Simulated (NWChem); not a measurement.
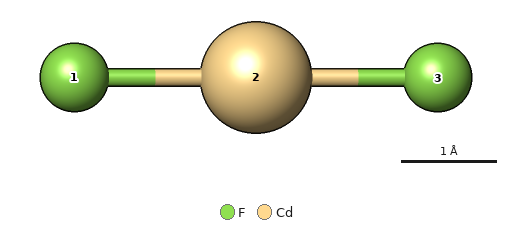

Fig. 1: The starting structure (ball-and-stick view, seen on its broad side; atoms are numbered from 1 in the order of the input). Sticks mark near contacts. Bond lengths as drawn: Cd–F 1.92 Å.

# Geometry relaxation of CdF$_{2}$ (part 1 of 3)

- system: CdF$_{2}$, SMILES [F][Cd][F]
- method: r2SCAN/DGauss-DZVP, RKS (NWChem 7.3.0)

The geometry comes from this level: PBE0-D4/def2-TZVP.

### Output
```
Northwest Computational Chemistry Package (NWChem) 7.3.0
             --------------------------------------------------------

           Job information
           ---------------

    nwchem branch   = 7.3.0
    use scalapack   = T
    input           = run.nw
    prefix          = run.
    data base       = ./run.db
    status          = startup
    nproc           =        1

           Memory information
           ------------------

    heap     =     72089596 doubles =      550.0 Mbytes
    stack    =     72089601 doubles =      550.0 Mbytes
    global   =    144179200 doubles =     1100.0 Mbytes (distinct from heap & stack)
    total    =    288358397 doubles =     2200.0 Mbytes
    verify   = yes
    hardfail = no

           Directory information
           ---------------------

  0 permanent = .
  0 scratch   = .

                                NWChem Input Module
                                -------------------

                                       CdF2
                                       ----

 Scaling coordinates for geometry "geometry" by  1.889725989
 (inverse scale =  0.529177249)

 ORDER OF PRIMARY AXIS IS BEING SET TO 4
 D4H symmetry detected

          ------
          auto-z
          ------
  autoz: insufficient variables                     2                    3
     1 autoz failed with cvr_scaling = 1.2 changing to 1.3
  autoz: insufficient variables                     2                    3
     2 autoz failed with cvr_scaling = 1.3 changing to 1.4
  autoz: insufficient variables                     2                    3
     3 autoz failed with cvr_scaling = 1.4 changing to 1.5
  autoz: insufficient variables                     2                    3
     4 autoz failed with cvr_scaling = 1.5 changing to 1.6
  autoz: insufficient variables                     2                    3
     5 autoz failed with cvr_scaling = 1.6 changing to 1.7
  autoz: insufficient variables                     2                    3

 AUTOZ failed to generate good internal coordinates.
 Cartesian coordinates will be used in optimizations.

                             Geometry "geometry" -> ""
                             -------------------------

 Output coordinates in angstroms (scale by  1.889725989 to convert to a.u.)

  No.       Tag          Charge          X              Y              Z
 ---- ---------------- ---------- -------------- -------------- --------------
    1 F                    9.0000     0.00000000     0.00000000     1.92144877
    2 Cd                  48.0000     0.00000000     0.00000000    -0.00000000
    3 F                    9.0000     0.00000000     0.00000000    -1.92144877

      Atomic Mass
      -----------

      F                 18.998400
      Cd               113.903600

 Effective nuclear repulsion energy (a.u.)     249.1041285705

            Nuclear Dipole moment (a.u.)
            ----------------------------
        X                 Y               Z
 ---------------- ---------------- ----------------
     0.0000000000     0.0000000000     0.0000000000

      Symmetry information
      --------------------

 Group name             D4h
 Group number             28
 Group order              16
 No. of unique centers     2

      Symmetry unique atoms

     1    2

            XYZ format geometry
            -------------------
     3
 geometry
 F                     0.00000000     0.00000000     1.92144877
 Cd                    0.00000000     0.00000000    -0.00000000
 F                     0.00000000     0.00000000    -1.92144877

 ==============================================================================
                                internuclear distances
 ------------------------------------------------------------------------------
       center one      |      center two      | atomic units |  angstroms
 ------------------------------------------------------------------------------
    2 Cd               |   1 F                |     3.63101  |     1.92145
    3 F                |   2 Cd               |     3.63101  |     1.92145
 ------------------------------------------------------------------------------
                         number of included internuclear distances:          2
 ==============================================================================

 ==============================================================================
                                 internuclear angles
 ------------------------------------------------------------------------------
        center 1       |       center 2       |       center 3       |  degrees
 ------------------------------------------------------------------------------
    1 F                |   2 Cd               |   3 F                |   180.00
 ------------------------------------------------------------------------------
                            number of included internuclear angles:          1
 ==============================================================================

 Summary of "ao basis" -> "" (spherical)
 ------------------------------------------------------------------------------
       Tag                 Description            Shells   Functions and Types
 ---------------- ------------------------------  ------  ---------------------
 *                        DGauss-DZVP                 on all atoms

                           NWChem Geometry Optimization
                           ----------------------------

                                       CdF2

 maximum gradient threshold         (gmax) =   0.000015
 rms gradient threshold             (grms) =   0.000010
 maximum cartesian step threshold   (xmax) =   0.000060
 rms cartesian step threshold       (xrms) =   0.000040
 fixed trust radius                (trust) =   0.300000
 maximum step size to saddle      (sadstp) =   0.100000
 energy precision                  (eprec) =   5.0D-06
 maximum number of steps          (nptopt) =   40
 initial hessian option           (inhess) =    0
 line search option               (linopt) =    1
 hessian update option            (modupd) =    1
 saddle point option              (modsad) =    0
 initial eigen-mode to follow     (moddir) =    0
 initial variable to follow       (vardir) =    0
 follow first negative mode     (firstneg) =    T
 apply conjugacy                    (opcg) =    F
 source of zmatrix                         =

          -------------------
          Energy Minimization
          -------------------

 Using diagonal initial Hessian

          --------
          Step   0
          --------

                         Geometry "geometry" -> "geometry"
                         ---------------------------------

 Output coordinates in angstroms (scale by  1.889725989 to convert to a.u.)

  No.       Tag          Charge          X              Y              Z
 ---- ---------------- ---------- -------------- -------------- --------------
    1 F                    9.0000     0.00000000     0.00000000     1.92144877
    2 Cd                  48.0000     0.00000000     0.00000000    -0.00000000
    3 F                    9.0000     0.00000000     0.00000000    -1.92144877

      Atomic Mass
      -----------

      F                 18.998400
      Cd               113.903600

 Effective nuclear repulsion energy (a.u.)     249.1041285705

            Nuclear Dipole moment (a.u.)
            ----------------------------
        X                 Y               Z
 ---------------- ---------------- ----------------
     0.0000000000     0.0000000000     0.0000000000

      Symmetry information
      --------------------

 Group name             D4h
 Group number             28
 Group order              16
 No. of unique centers     2

      Symmetry unique atoms

     1    2

                                 NWChem DFT Module
                                 -----------------

                                       CdF2

                      Basis "ao basis" -> "ao basis" (spherical)
                      -----
  [basis functions not shown]

 Summary of "ao basis" -> "ao basis" (spherical)
 ------------------------------------------------------------------------------
       Tag                 Description            Shells   Functions and Types
 ---------------- ------------------------------  ------  ---------------------
 F                        DGauss-DZVP                6       14   3s2p1d
 Cd                       DGauss-DZVP               14       36   6s5p3d

  Caching 1-el integrals

 !! scf_movecs_sym_adapt:   10 vectors were symmetry contaminated

  Symmetry fudging

 !! scf_movecs_sym_adapt:    8 vectors were symmetry contaminated

   Time after variat. SCF:      0.7

     ---------------------------------------------
      Total Density - Mulliken Population Analysis
     ---------------------------------------------

    Atom       Charge   Shell Charges
 -----------   ------   -------------------------------------------------------
    1 F    9     9.85   2.00  1.01  0.97  4.36  1.52  0.00
    2 Cd  48    46.29   2.00  2.00  2.00  2.00  0.19  0.09  6.00  5.99  5.16  0.87  0.04  9.99  9.60  0.36
    3 F    9     9.85   2.00  1.01  0.97  4.36  1.52  0.00
   Time prior to 1st pass:      0.7

           Memory utilization after 1st SCF pass:
           Heap Space remaining (MW):       37.60            37604956
          Stack Space remaining (MW):       72.09            72089132

   convergence    iter        energy       DeltaE   RMS-Dens  Diis-err    time
 ---------------- ----- ----------------- --------- --------- ---------  ------
 d= 0,ls=0.0,diis     1  -5666.4239031033 -5.92D+03  3.59D-02  1.30D+00     1.4
 d= 0,ls=0.0,diis     2  -5665.5733213896  8.51D-01  2.52D-02  9.95D+00     2.0
 d= 0,ls=0.0,diis     3  -5666.5566356350 -9.83D-01  1.13D-03  4.93D-03     2.7
 d= 0,ls=0.0,diis     4  -5666.5570290528 -3.93D-04  3.96D-04  1.04D-03     3.3
 d= 0,ls=0.0,diis     5  -5666.5571189963 -8.99D-05  6.35D-05  4.89D-05     3.9
  Resetting Diis
 d= 0,ls=0.0,diis     6  -5666.5571234121 -4.42D-06  1.29D-05  1.16D-06     4.6
 d= 0,ls=0.0,diis     7  -5666.5571235474 -1.35D-07  3.41D-06  1.56D-08     5.2
 d= 0,ls=0.0,diis     8  -5666.5571235417  5.68D-09  2.24D-06  7.46D-08     5.9

         Total DFT energy =    -5666.557123541726
      One electron energy =    -8324.327079222958
           Coulomb energy =     2580.724528805205
    Exchange-Corr. energy =     -172.058701694484
 Nuclear repulsion energy =      249.104128570511

 Numeric. integr. density =       66.000000516372

     Total iterative time =      5.2s

                  Occupations of the irreducible representations
                  ----------------------------------------------

                     irrep           alpha         beta
                     --------     --------     --------
                     a1g               9.0          9.0
                     a1u               0.0          0.0
                     a2g               0.0          0.0
                     a2u               6.0          6.0
                     b1g               2.0          2.0
                     b1u               0.0          0.0
                     b2g               2.0          2.0
                     b2u               0.0          0.0
                     eg                6.0          6.0
                     eu                8.0          8.0

     ---------------------------------------------
      Total Density - Mulliken Population Analysis
     ---------------------------------------------

    Atom       Charge   Shell Charges
 -----------   ------   -------------------------------------------------------
    1 F    9     9.59   2.00  0.98  0.98  4.02  1.60  0.01
    2 Cd  48    46.82   2.00  2.00  2.00  2.00  0.49  0.04  6.00  5.98  5.23  0.85  0.21  9.99  9.55  0.49
    3 F    9     9.59   2.00  0.98  0.98  4.02  1.60  0.01

     -------------------------------------------
      Total Density - Lowdin Population Analysis
     -------------------------------------------

    Atom       Charge   Shell Charges
 -----------   ------   -------------------------------------------------------
    1 F    9     9.39   1.99  0.95  0.85  3.85  1.74  0.01
    2 Cd  48    47.21   2.00  2.00  1.99  1.94  0.44  0.18  5.99  5.88  4.51  1.62  0.42  9.97  9.32  0.95
    3 F    9     9.39   1.99  0.95  0.85  3.85  1.74  0.01

                         DFT ENERGY GRADIENTS
```

Cost: the NWChem run behind this (3 atoms in its input) took 27 s of wall time on one thread of AMD EPYC 9R45 (Zen 5). Launch command: `nwchem run.nw > run.out`. The host was shared with other jobs.
